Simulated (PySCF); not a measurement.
**Ds⁹⁰⁺: atomic calculation**

- system: Ds⁹⁰⁺, configuration 1s2 2s2 2p6 3s2 3p6 3d2, multiplicity 3.
- method: unrestricted TPSSh, even-tempered 16s13p7d4f3g, spin-free X2C-1e, Gaussian nucleus (PySCF)

## Summary

- outcome: converged
- total energy: −33911.6758 hartree
- ⟨S²⟩: 2.000
- ⟨L²⟩: 12.00
- SCF iterations: 4
- hardware: 1 thread of Intel Xeon, 54 GiB of memory available, shared host
- wall time: 4.2 s

## Notes

Radii and densities are those of the two-component orbitals, without the picture-change correction, so the innermost s shells come out slightly too small (about 1 % for 1s near Z = 40, more for heavier atoms).

## Input
```python
from pyscf import gto, scf, dft, mp, cc
mol = gto.M(atom="Ds 0 0 0", charge=90, spin=2, symmetry="D2h",
            basis=gto.etbs([(0, 16, 37, 2.5), (1, 13, 48, 2.5), (2, 7, 48, 2.5), (3, 4, 170, 2.7), (4, 3, 250, 2.7)]),
            nucmod="G")
mol.nucprop = {"Ds": {"mass": 282}}
mol.build()
mf = dft.UKS(mol, xc="TPSSH").sfx2c1e()
mf.irrep_nelec = {'Ag': (4, 3), 'B1g': (1, 0), 'B1u': (2, 2), 'B2u': (2, 2), 'B3u': (2, 2)}
mf.kernel()
```

The script is an equivalent of what the driver set up; the driver started from orbitals of its own, so the log can be shorter than this script's would be, and it computed the properties (radii, ⟨L²⟩, response) afterwards. It held the occupations shell by shell, which the script's counts by irreducible representation don't always enforce.

The run was one of a batch that the task file lists, launched with:
```bash
OMP_NUM_THREADS=1 python <driver script> TASK.json OUT
```

## Output (extracts)
```
damping factor = 0
level_shift factor = 0
DIIS = <class 'pyscf.scf.diis.CDIIS'>
diis_start_cycle = 1
diis_space = 10
diis_damp = 0
SCF conv_tol = 1e-09
SCF conv_tol_grad = None
number electrons alpha = 11  beta = 9
XC functionals = TPSSH
    V. N. Staroverov, G. E. Scuseria, J. Tao, and J. P. Perdew.,  J. Chem. Phys. 119, 12129 (2003)
cycle= 1 E= -33911.6757722548  delta_E= -0.031  |g|= 0.0783  |ddm|= 0.00899
cycle= 2 E= -33911.6757735021  delta_E= -1.25e-06  |g|= 0.00189  |ddm|= 0.000115
cycle= 3 E= -33911.6757735044  delta_E= -2.22e-09  |g|= 6.51e-05  |ddm|= 5.84e-06
cycle= 4 E= -33911.6757735044  delta_E= -2.91e-11  |g|= 1.02e-06  |ddm|= 2.84e-07
converged SCF energy = -33911.6757735044  <S^2> = 2.0000128  2S+1 = 3.0000086
```

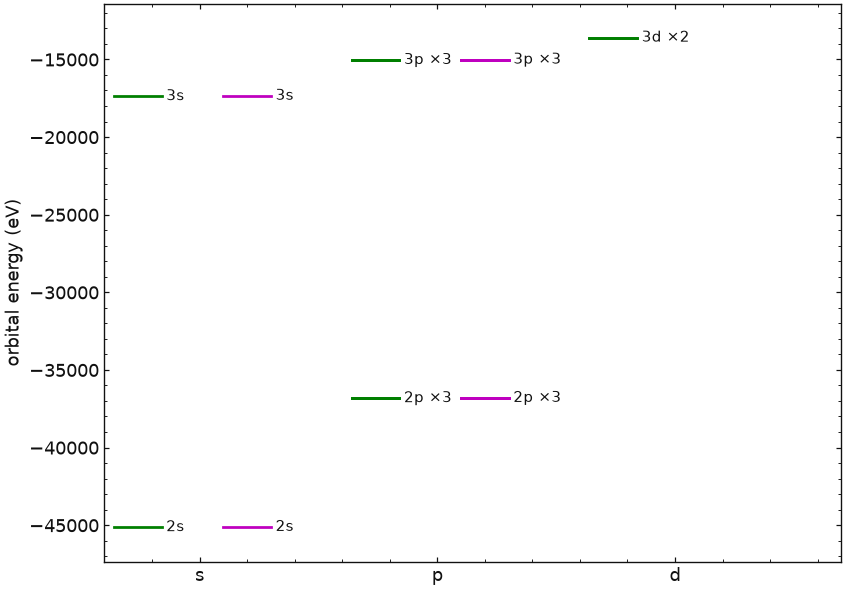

Orbital energies of the mean field, from the top down to −45.14 keV, by angular momentum, α spin at the left of each column and β at the right; ×n counts the orbitals under one label. The highest filled orbital is 3d α at −13.61 keV, the lowest empty one d α at −13.57 keV.

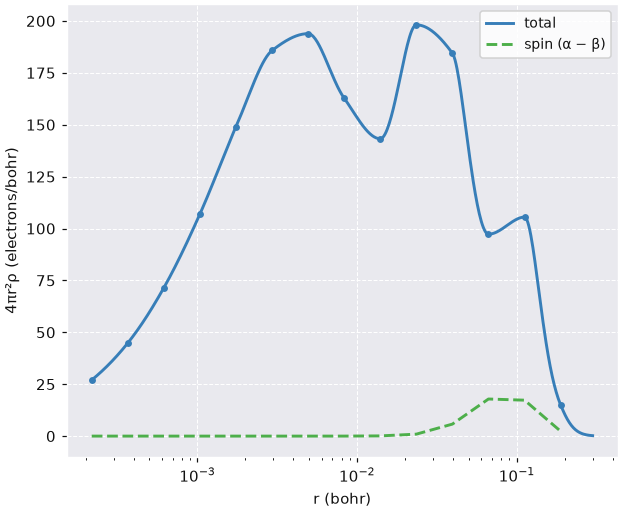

Spherically averaged radial density 4πr²ρ of the mean field and its spin part; markers are the stored points, which are sparse, and the line is a monotone interpolation between them. The largest stored value is 198 electrons/bohr at r = 0.024 bohr. Root-mean-square radii of the shells: 1s 0.0112, 2s 0.0456, 2p 0.0457, 3d 0.110, 3s 0.114, 3p 0.121 bohr.
